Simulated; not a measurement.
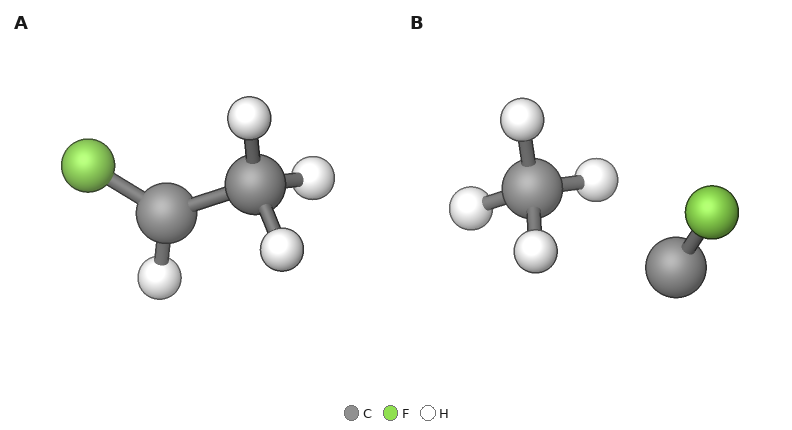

2 stationary structures of one formula. State: charge +1, singlet. Geometries: PBE0-D4/def2-TZVP. Electronic energies: PBE0-D4/def2-TZVPP, without zero-point energy. No frequency run is at hand to confirm each as a minimum. Each is one conformer, not always the lowest.

### Rank them by energy, lowest first.

A is lowest (Cs); B lies 84.4 kcal/mol above it (Cs).

Time and hardware: two timed runs behind this (PBE0-D4/def2-TZVPP; inputs of 7 atoms) needed 1.3 s of wall time each, on 2 threads of Arm Neoverse V1. The hosts were shared with other jobs. The program was a development build.
